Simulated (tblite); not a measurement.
## Run report: C6H13GeN, geometry relaxation (part 1 of 2)

- system: C6H13GeN
- method: GFN2-xTB geometry optimisation, gas phase (tblite 0.8.0)

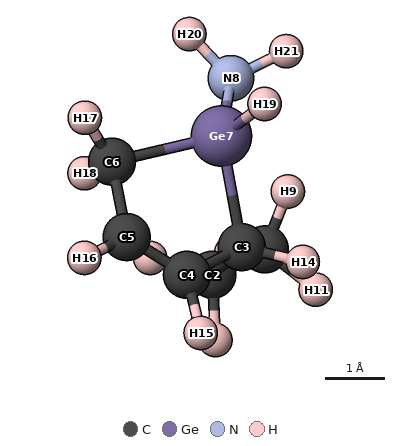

The structure as given in the input (ball-and-stick view, seen at a tilt; atoms are numbered from 1 in the order of the input). Sticks mark near contacts.

The input:
```
{"job": {"kind": "relax", "xc": "GFN2-xTB", "basis": "xTB"}, "charge": 0, "multiplicity": 1}
C      2.061800     1.036100    -0.511300
C      1.453400    -0.276000    -0.142100
C      0.496200    -0.132400     1.019100
C     -0.039300    -1.459900     1.301400
C     -1.065100    -1.931100     0.719400
C     -1.731700    -1.079000    -0.300800
Ge    -1.181500     0.684700     0.424600
N     -1.002300     1.960500    -0.861200
H      1.326800     1.836700    -0.392700
H      2.450600     0.941500    -1.540500
H      2.880400     1.245500     0.218700
H      0.975600    -0.800700    -1.011900
H      2.281600    -0.934500     0.248400
H      0.930000     0.391300     1.880100
H      0.499900    -2.080600     2.099600
H     -1.484800    -2.950700     0.932900
H     -2.807500    -1.186300    -0.354700
H     -1.181900    -1.172900    -1.247700
H     -2.057100     1.082300     1.634400
H     -1.815600     1.905400    -1.514500
H     -0.998400     2.937100    -0.446900
```

The first line tells a small driver script what to run in tblite; the rest is the geometry in Å.

Launch command:
```bash
OMP_NUM_THREADS=1 python <driver script> task.json out
```

The program's output:
```
step      E/eV     max force
  0    -659.97120    5.501
  1    -660.23664    3.907
  2    -660.41969    0.733
  3    -660.47579    0.799
  4    -660.53760    1.087
  5    -660.58275    0.496
  6    -660.59952    0.253
  7    -660.61540    0.347
  8    -660.62601    0.389
  9    -660.63361    0.230
 10    -660.63856    0.150
 11    -660.64285    0.195
 12    -660.64678    0.187
 13    -660.64996    0.114
 14    -660.65214    0.114
 15    -660.65394    0.110
 16    -660.65613    0.129
 17    -660.65910    0.148
 18    -660.66259    0.138
 19    -660.66609    0.128
 20    -660.66953    0.140
 21    -660.67339    0.161
 22    -660.67824    0.188
 23    -660.68350    0.158
 24    -660.68813    0.147
 25    -660.69286    0.162
 26    -660.69836    0.206
 27    -660.70391    0.190
 28    -660.70878    0.167
 29    -660.71291    0.170
 30    -660.71701    0.169
 31    -660.72153    0.175
 32    -660.72525    0.166
 33    -660.72744    0.238
 34    -660.73111    0.154
 35    -660.73437    0.100
 36    -660.73725    0.083
 37    -660.73910    0.073
 38    -660.74027    0.070
 39    -660.74097    0.059
 40    -660.74156    0.052
 41    -660.74216    0.045
 42    -660.74275    0.054
 43    -660.74332    0.061
 44    -660.74396    0.056
 45    -660.74479    0.061
 46    -660.74574    0.062
 47    -660.74684    0.077
 48    -660.74803    0.095
 49    -660.74934    0.097
 50    -660.75077    0.081
 51    -660.75231    0.098
 52    -660.75385    0.100
 53    -660.75529    0.126
 54    -660.75650    0.113
 55    -660.75779    0.078
 56    -660.75927    0.088
 57    -660.76037    0.087
 58    -660.76177    0.091
 59    -660.76320    0.084
 60    -660.76436    0.073
 61    -660.76514    0.070
 62    -660.76576    0.067
 63    -660.76661    0.079
 64    -660.76765    0.081
 65    -660.76869    0.072
 66    -660.76952    0.067
 67    -660.77022    0.054
 68    -660.77088    0.074
 69    -660.77158    0.082
 70    -660.77227    0.060
 71    -660.77305    0.062
 72    -660.77391    0.070
 73    -660.77515    0.087
 74    -660.77659    0.115
 75    -660.77796    0.085
 76    -660.77908    0.105
 77    -660.78013    0.105
 78    -660.78150    0.100
 79    -660.78371    0.137
 80    -660.78593    0.083
 81    -660.78817    0.127
 82    -660.79119    0.129
 83    -660.79199    0.213
 84    -660.79510    0.097
 85    -660.79636    0.074
 86    -660.79780    0.211
 87    -660.79895    0.076
 88    -660.80003    0.091
 89    -660.80203    0.095
 90    -660.80291    0.111
 91    -660.80391    0.100
 92    -660.80510    0.070
 93    -660.80601    0.066
 94    -660.80675    0.071
 95    -660.80758    0.079
 96    -660.80862    0.097
 97    -660.80986    0.121
 98    -660.81129    0.108
 99    -660.81243    0.072
100    -660.81323    0.083
101    -660.81420    0.100
102    -660.81520    0.077
103    -660.81581    0.063
104    -660.81617    0.055
105    -660.81654    0.054
106    -660.81721    0.065
107    -660.81785    0.061
108    -660.81840    0.053
109    -660.81874    0.047
110    -660.81899    0.039
111    -660.81920    0.043
112    -660.81943    0.044
113    -660.81966    0.030
114    -660.81993    0.031
115    -660.82011    0.030
116    -660.82024    0.019
117    -660.82031    0.021
118    -660.82035    0.016
119    -660.82038    0.013
120    -660.82041    0.013
121    -660.82043    0.009
```

Trajectory as extended XYZ (Å, eV, eV/Å), 23 of the 122 frames kept, from step=0 to step=121:
```
21
Properties=species:S:1:pos:R:3:forces:R:3 step=0 energy=-659.97120
C     2.0618    1.0361   -0.5113    0.9300   0.5070   0.0220
C     1.4534   -0.2760   -0.1421    0.8380  -1.3270   0.4490
C     0.4962   -0.1324    1.0191   -0.2380   0.8620  -0.1520
C    -0.0393   -1.4599    1.3014    3.5490  -0.9770   4.0880
C    -1.0651   -1.9311    0.7194   -3.4470  -2.5240  -1.4450
C    -1.7317   -1.0790   -0.3008    0.2010   0.7190   0.0480
Ge   -1.1815    0.6847    0.4246   -0.6010   0.1850   0.1140
N    -1.0023    1.9605   -0.8612   -1.1700   1.7330  -0.2500
H     1.3268    1.8367   -0.3927    0.2370  -0.1180  -0.4740
H     2.4506    0.9415   -1.5405   -0.0380   0.5840   0.5960
H     2.8804    1.2455    0.2187   -0.3980   0.0350  -0.7850
H     0.9756   -0.8007   -1.0119    0.3260   0.5430   0.7740
H     2.2816   -0.9345    0.2484   -0.5860   0.1700  -0.6760
H     0.9300    0.3913    1.8801    0.3180  -0.4850  -0.1710
H     0.4999   -2.0806    2.0996   -0.5990   0.7610  -1.0580
H    -1.4848   -2.9507    0.9329    0.4750   0.9990  -0.2670
H    -2.8075   -1.1863   -0.3547    0.0340  -0.4780  -0.4300
H    -1.1819   -1.1729   -1.2477   -0.7470  -0.2030  -0.0590
H    -2.0571    1.0823    1.6344    0.0110   0.0960  -0.0810
H    -1.8156    1.9054   -1.5145    0.9260   0.3130   0.5960
H    -0.9984    2.9371   -0.4469   -0.0230  -1.3960  -0.8400
21
Properties=species:S:1:pos:R:3:forces:R:3 step=6 energy=-660.59952
C     2.0924    1.0364   -0.5012    0.1320   0.1170   0.0040
C     1.4881   -0.2938   -0.0975    0.0580  -0.0690  -0.0930
C     0.4801   -0.1475    1.0402    0.2000   0.0840   0.0590
C    -0.0385   -1.5025    1.4017    0.1050  -0.0070  -0.0820
C    -1.0877   -1.9576    0.7294   -0.0830  -0.0300   0.0390
C    -1.7375   -1.0564   -0.2782   -0.1040  -0.1850  -0.0650
Ge   -1.2158    0.7052    0.4328    0.1430  -0.1430   0.0670
N    -1.0594    1.9923   -0.8517   -0.1260   0.1300  -0.0680
H     1.3494    1.8239   -0.4538   -0.0850   0.0510   0.0160
H     2.4763    1.0134   -1.5153    0.1110  -0.1000  -0.0600
H     2.9044    1.2810    0.1716    0.1460   0.1790   0.0950
H     0.9979   -0.7537   -0.9504   -0.1540  -0.0240  -0.1690
H     2.2843   -0.9795    0.2038    0.0270  -0.0340   0.0640
H     0.9797    0.3415    1.8717    0.0630  -0.0430   0.2410
H     0.5168   -2.0971    2.1143   -0.1220  -0.0140   0.0140
H    -1.4901   -2.9431    0.9054   -0.0610  -0.0610  -0.0640
H    -2.7969   -1.2503   -0.4101   -0.1400  -0.1410   0.1260
H    -1.2777   -1.1943   -1.2604    0.0080  -0.0050  -0.0070
H    -2.0664    1.1046    1.6327   -0.0930   0.1130   0.0570
H    -1.8028    1.9584   -1.5330   -0.0510   0.0760  -0.1190
H    -1.0057    2.9360   -0.4977    0.0250   0.1050  -0.0520
21
Properties=species:S:1:pos:R:3:forces:R:3 step=11 energy=-660.64285
C     2.1182    1.0482   -0.4993   -0.0020  -0.0280   0.0080
C     1.5074   -0.2903   -0.1033   -0.0430   0.0070   0.1070
C     0.5097   -0.1539    1.0530   -0.0960   0.0220  -0.0200
C    -0.0329   -1.5117    1.3920    0.1330   0.0290   0.0440
C    -1.0921   -1.9647    0.7342   -0.1000  -0.0620  -0.1550
C    -1.7567   -1.0783   -0.2757    0.0050   0.0440   0.0100
Ge   -1.2095    0.7009    0.4345   -0.0240   0.0050  -0.0040
N    -1.0941    2.0098   -0.8534   -0.0040  -0.0030  -0.0070
H     1.3527    1.8204   -0.4647    0.0410   0.0020  -0.0240
H     2.5094    1.0092   -1.5125    0.0800  -0.0310   0.0120
H     2.9269    1.3250    0.1741   -0.0430   0.0080   0.0220
H     0.9847   -0.7351   -0.9560    0.0730   0.1000   0.0310
H     2.2902   -0.9938    0.1980    0.0360   0.0340  -0.0730
H     1.0029    0.3137    1.9123   -0.0600  -0.1200  -0.0980
H     0.4946   -2.1078    2.1240   -0.0440  -0.0240  -0.0120
H    -1.5005   -2.9540    0.8930    0.0430   0.0270   0.0550
H    -2.8196   -1.2944   -0.3886    0.0610   0.0110   0.1120
H    -1.2997   -1.2054   -1.2628   -0.0560  -0.0310   0.0560
H    -2.0802    1.1315    1.6357    0.0470   0.0150  -0.0660
H    -1.8147    1.9880   -1.5602   -0.0310   0.0070   0.0120
H    -1.0057    2.9596   -0.5201   -0.0170  -0.0120  -0.0100
21
Properties=species:S:1:pos:R:3:forces:R:3 step=16 energy=-660.65613
C     2.1306    1.0517   -0.4944    0.0070   0.0210   0.0230
C     1.5119   -0.2825   -0.0951    0.0480   0.0420  -0.1000
C     0.5028   -0.1587    1.0492    0.0850  -0.0720  -0.0180
C    -0.0285   -1.5200    1.3806   -0.1050  -0.0360  -0.0280
C    -1.0892   -1.9725    0.7220    0.0730   0.0250   0.1030
C    -1.7627   -1.0798   -0.2691   -0.0110  -0.0210   0.0130
Ge   -1.2111    0.7013    0.4289   -0.0010   0.0430  -0.0630
N    -1.1082    2.0145   -0.8590    0.0220  -0.0340  -0.0160
H     1.3636    1.8229   -0.4804    0.0360   0.0100  -0.0690
H     2.5449    0.9934   -1.5005    0.0200   0.0050   0.0920
H     2.9256    1.3438    0.1885   -0.0270  -0.0170   0.0420
H     0.9939   -0.7038   -0.9585    0.0000  -0.0140  -0.0380
H     2.3012   -0.9891    0.1824   -0.0360   0.0190   0.0230
H     0.9956    0.2804    1.9152   -0.0060   0.0830   0.0610
H     0.4771   -2.1192    2.1230    0.0670  -0.0080  -0.0110
H    -1.4954   -2.9564    0.9016   -0.0200  -0.0480  -0.0120
H    -2.8233   -1.3048   -0.3463   -0.0660   0.0460   0.0070
H    -1.3238   -1.2169   -1.2593   -0.0620  -0.0010  -0.0630
H    -2.0736    1.1485    1.6206    0.0080   0.0130   0.0070
H    -1.8299    1.9991   -1.5655   -0.0170  -0.0210   0.0380
H    -1.0105    2.9649   -0.5296   -0.0150  -0.0340   0.0100
21
Properties=species:S:1:pos:R:3:forces:R:3 step=22 energy=-660.67824
C     2.1596    1.0692   -0.4701    0.0480   0.0210  -0.0230
C     1.5251   -0.2620   -0.1079   -0.0360  -0.0770   0.0650
C     0.5131   -0.1782    1.0380   -0.1380   0.1280  -0.0060
C    -0.0219   -1.5426    1.3651    0.0600   0.0440  -0.0430
C    -1.0935   -1.9917    0.7237   -0.0180   0.0200  -0.0430
C    -1.7924   -1.0932   -0.2526   -0.0400  -0.0010   0.0390
Ge   -1.1978    0.6962    0.4012    0.0190  -0.1130   0.1180
N    -1.1098    2.0037   -0.8944   -0.0020   0.0010  -0.0270
H     1.4060    1.8457   -0.5581   -0.0670   0.0150   0.0450
H     2.6534    0.9766   -1.4319    0.1330   0.0340  -0.0650
H     2.8989    1.3689    0.2664   -0.0130   0.0530   0.0990
H     1.0190   -0.6543   -0.9926   -0.0560  -0.0450   0.0240
H     2.3100   -0.9719    0.1592    0.0590  -0.0900   0.0140
H     0.9717    0.2686    1.9244    0.0520  -0.0070  -0.1160
H     0.4972   -2.1425    2.1028   -0.0010   0.0360  -0.0990
H    -1.4953   -2.9808    0.9101    0.0060   0.0870  -0.0480
H    -2.8654   -1.2794   -0.2579   -0.0150  -0.0080  -0.0040
H    -1.4308   -1.2460   -1.2746   -0.0210  -0.0380   0.0990
H    -2.0479    1.1877    1.5891    0.0070  -0.0210   0.0000
H    -1.8793    1.9971   -1.5490   -0.0140  -0.0370  -0.0250
H    -1.0289    2.9459   -0.5364    0.0380   0.0000  -0.0040
21
Properties=species:S:1:pos:R:3:forces:R:3 step=28 energy=-660.70878
C     2.2078    1.0856   -0.4441   -0.0520  -0.0640   0.0450
C     1.5465   -0.2524   -0.1240   -0.0310   0.0040  -0.0060
C     0.5105   -0.1653    1.0028    0.0550  -0.0280  -0.0090
C    -0.0100   -1.5388    1.3204    0.0470  -0.0050   0.0140
C    -1.1019   -1.9901    0.7192   -0.0990   0.0220   0.0120
C    -1.8539   -1.0960   -0.2150   -0.0280   0.0580  -0.0540
Ge   -1.2006    0.6817    0.3879    0.0010   0.0780  -0.0330
N    -1.1175    1.9713   -0.9296   -0.0590  -0.0030   0.0230
H     1.4480    1.8469   -0.6271    0.0610  -0.1080  -0.0230
H     2.8314    0.9897   -1.3355   -0.0640   0.0410   0.1490
H     2.8324    1.4160    0.3870   -0.0460  -0.0410  -0.0650
H     1.0267   -0.6284   -1.0096    0.1190   0.0280  -0.0650
H     2.3166   -0.9856    0.1462   -0.0660   0.0610  -0.0230
H     0.9754    0.2767    1.8857   -0.0160   0.0160   0.0140
H     0.5419   -2.1502    2.0195    0.0690  -0.0250  -0.0240
H    -1.4935   -2.9817    0.8930    0.0460  -0.0510   0.0440
H    -2.9306   -1.2554   -0.1572    0.0150  -0.0460   0.0700
H    -1.5625   -1.2977   -1.2478    0.0140   0.0560  -0.0310
H    -2.0180    1.2151    1.5677   -0.0350  -0.0150   0.0870
H    -1.9306    1.9685   -1.5315    0.0280   0.0140  -0.0470
H    -1.0272    2.9070   -0.5539    0.0420   0.0080  -0.0770
21
Properties=species:S:1:pos:R:3:forces:R:3 step=33 energy=-660.72744
C     2.2438    1.0893   -0.3991   -0.0690  -0.0340   0.0250
C     1.5600   -0.2431   -0.1429    0.0610  -0.0040  -0.0630
C     0.5073   -0.1649    0.9648    0.0320  -0.0360  -0.0330
C     0.0027   -1.5446    1.2735   -0.0330   0.0130  -0.0040
C    -1.1217   -1.9819    0.7221    0.1860  -0.0980  -0.0140
C    -1.9170   -1.0880   -0.1812    0.0900  -0.0530   0.1920
Ge   -1.2099    0.6855    0.3773   -0.0990   0.0090   0.0050
N    -1.1514    1.9455   -0.9618    0.0730  -0.0100   0.0340
H     1.5053    1.8163   -0.7088   -0.1340   0.1960  -0.0170
H     2.9863    1.0051   -1.1819    0.1020  -0.1010  -0.1840
H     2.7488    1.4487    0.4891    0.0020   0.0520   0.2070
H     1.0815   -0.5825   -1.0641   -0.0210  -0.0130  -0.0200
H     2.3136   -0.9865    0.1258    0.0260  -0.0800   0.0590
H     0.9667    0.2753    1.8518   -0.0210   0.0120   0.0300
H     0.6022   -2.1711    1.9205   -0.0160  -0.0040  -0.0270
H    -1.4699   -2.9907    0.8966   -0.0710   0.0010  -0.0110
H    -2.9808   -1.2500   -0.0225   -0.0780   0.0360  -0.0560
H    -1.6960   -1.3189   -1.2255   -0.0280   0.0730   0.0110
H    -1.9984    1.2371    1.5769    0.0220  -0.0250   0.0200
H    -1.9762    1.9527   -1.5441   -0.0260   0.0430  -0.0520
H    -1.0057    2.8837   -0.6125    0.0030   0.0220  -0.1030
21
Properties=species:S:1:pos:R:3:forces:R:3 step=38 energy=-660.74027
C     2.2529    1.0950   -0.3832    0.0090   0.0260  -0.0040
C     1.5691   -0.2427   -0.1547   -0.0050   0.0250   0.0130
C     0.5067   -0.1651    0.9460   -0.0130  -0.0170  -0.0160
C     0.0134   -1.5477    1.2547    0.0110  -0.0380  -0.0030
C    -1.1121   -1.9939    0.7174   -0.0520   0.0040   0.0160
C    -1.9353   -1.0915   -0.1485   -0.0230   0.0290  -0.0190
Ge   -1.2238    0.6870    0.3797    0.0480   0.0140   0.0000
N    -1.1624    1.9345   -0.9742    0.0000  -0.0070  -0.0020
H     1.5216    1.8220   -0.7309    0.0210   0.0230   0.0190
H     3.0363    1.0008   -1.1328   -0.0190   0.0140   0.0010
H     2.7022    1.4597    0.5390   -0.0080   0.0040  -0.0120
H     1.1068   -0.5704   -1.0901   -0.0310  -0.0170   0.0600
H     2.3125   -0.9964    0.1267   -0.0040   0.0320  -0.0050
H     0.9586    0.2786    1.8381   -0.0140  -0.0300  -0.0370
H     0.6296   -2.1802    1.8775    0.0310  -0.0120   0.0220
H    -1.4700   -2.9975    0.8989    0.0000  -0.0320  -0.0160
H    -3.0008   -1.2441    0.0199   -0.0120  -0.0170   0.0300
H    -1.7472   -1.3034   -1.2029    0.0140   0.0240  -0.0160
H    -1.9894    1.2374    1.5931    0.0210   0.0150   0.0130
H    -1.9867    1.9540   -1.5591    0.0020  -0.0140  -0.0120
H    -0.9909    2.8810   -0.6602    0.0240  -0.0270  -0.0310
21
Properties=species:S:1:pos:R:3:forces:R:3 step=44 energy=-660.74396
C     2.2539    1.1037   -0.3774   -0.0120   0.0060  -0.0010
C     1.5691   -0.2364   -0.1556   -0.0050  -0.0020   0.0000
C     0.5030   -0.1741    0.9396    0.0190   0.0360   0.0150
C     0.0158   -1.5606    1.2435    0.0190   0.0330   0.0290
C    -1.1185   -1.9994    0.7188    0.0030  -0.0100  -0.0340
C    -1.9459   -1.0894   -0.1370   -0.0080   0.0200  -0.0080
Ge   -1.2213    0.6874    0.3821   -0.0230   0.0230  -0.0280
N    -1.1643    1.9240   -0.9844    0.0010  -0.0280   0.0040
H     1.5334    1.8382   -0.7327   -0.0020  -0.0230   0.0080
H     3.0474    1.0058   -1.1173   -0.0370   0.0280   0.0320
H     2.6889    1.4677    0.5527    0.0110  -0.0170  -0.0350
H     1.1016   -0.5710   -1.0848    0.0250   0.0170  -0.0180
H     2.3165   -0.9858    0.1261    0.0020   0.0180  -0.0120
H     0.9517    0.2680    1.8314    0.0100  -0.0120   0.0540
H     0.6414   -2.1865    1.8655   -0.0170  -0.0290  -0.0260
H    -1.4727   -3.0061    0.8913   -0.0140  -0.0120  -0.0040
H    -3.0092   -1.2449    0.0436    0.0010   0.0030  -0.0100
H    -1.7628   -1.2890   -1.1958   -0.0190  -0.0130   0.0220
H    -1.9726    1.2461    1.6001    0.0160   0.0280   0.0110
H    -1.9906    1.9465   -1.5673    0.0210  -0.0200   0.0220
H    -0.9739    2.8728   -0.6882    0.0120  -0.0460  -0.0210
21
Properties=species:S:1:pos:R:3:forces:R:3 step=50 energy=-660.75077
C     2.2598    1.1310   -0.3504   -0.0160  -0.0260   0.0300
C     1.5742   -0.2133   -0.1597    0.0160  -0.0330   0.0170
C     0.4997   -0.1784    0.9308    0.0280  -0.0750   0.0110
C     0.0201   -1.5763    1.2084   -0.0160  -0.0410  -0.0640
C    -1.1274   -2.0088    0.7051   -0.0040   0.0400   0.0420
C    -1.9906   -1.0803   -0.0958    0.0250  -0.0150   0.0110
Ge   -1.2244    0.6900    0.3880    0.0050  -0.0470   0.0560
N    -1.1661    1.8649   -1.0228    0.0200  -0.0160  -0.0200
H     1.5627    1.8610   -0.7525   -0.0400   0.0190   0.0250
H     3.1015    1.0399   -1.0325   -0.0170  -0.0130  -0.0680
H     2.6409    1.4908    0.6025   -0.0070   0.0570   0.0340
H     1.1183   -0.5422   -1.0968    0.0120   0.0550  -0.0120
H     2.3301   -0.9557    0.1126   -0.0020  -0.0520   0.0310
H     0.9405    0.2353    1.8420    0.0010   0.0270  -0.0210
H     0.6678   -2.2253    1.7843   -0.0210   0.0190  -0.0210
H    -1.4781   -3.0213    0.8638    0.0380   0.0430  -0.0130
H    -3.0458   -1.2360    0.1313    0.0300   0.0330   0.0050
H    -1.8573   -1.2764   -1.1622   -0.0260   0.0090  -0.0120
H    -1.9117    1.3017    1.6194   -0.0290   0.0280  -0.0260
H    -2.0095    1.9027   -1.5780   -0.0120  -0.0140   0.0010
H    -0.9134    2.8136   -0.7831    0.0150   0.0010  -0.0060
21
Properties=species:S:1:pos:R:3:forces:R:3 step=55 energy=-660.75779
C     2.2547    1.1547   -0.3240    0.0190   0.0190   0.0130
C     1.5837   -0.1997   -0.1537   -0.0060   0.0150  -0.0020
C     0.5040   -0.1945    0.9294   -0.0360   0.0500  -0.0070
C     0.0256   -1.5961    1.1704    0.0250  -0.0030   0.0480
C    -1.1390   -2.0082    0.6967    0.0080  -0.0450  -0.0430
C    -2.0185   -1.0671   -0.0642   -0.0220   0.0200   0.0040
Ge   -1.2186    0.6882    0.4072    0.0230   0.0510  -0.0500
N    -1.1538    1.8002   -1.0556   -0.0050   0.0070   0.0080
H     1.5609    1.8836   -0.7389   -0.0340  -0.0610   0.0350
H     3.1063    1.0690   -0.9972   -0.0240   0.0330   0.0210
H     2.6068    1.5222    0.6381    0.0470   0.0170  -0.0100
H     1.1343   -0.5023   -1.1019    0.0070  -0.0280  -0.0040
H     2.3408   -0.9445    0.1124   -0.0050  -0.0010  -0.0190
H     0.9322    0.2092    1.8515    0.0310  -0.0230  -0.0120
H     0.6791   -2.2630    1.7133    0.0530  -0.0360   0.0200
H    -1.4753   -3.0257    0.8331   -0.0320  -0.0480   0.0060
H    -3.0650   -1.2146    0.1965   -0.0390   0.0230   0.0470
H    -1.9309   -1.2579   -1.1367    0.0130   0.0340   0.0000
H    -1.8684    1.3650    1.6285   -0.0360  -0.0120  -0.0580
H    -2.0169    1.8516   -1.5801    0.0100  -0.0070   0.0100
H    -0.8507    2.7467   -0.8707    0.0040  -0.0050  -0.0080
```

Timing: the GFN2-xTB geometry optimisation behind this (21 atoms in its input) took 3 s on one thread of Intel Xeon at 2.5 GHz, with a peak memory of 0.18 GiB. The host was shared, so the time is rough.
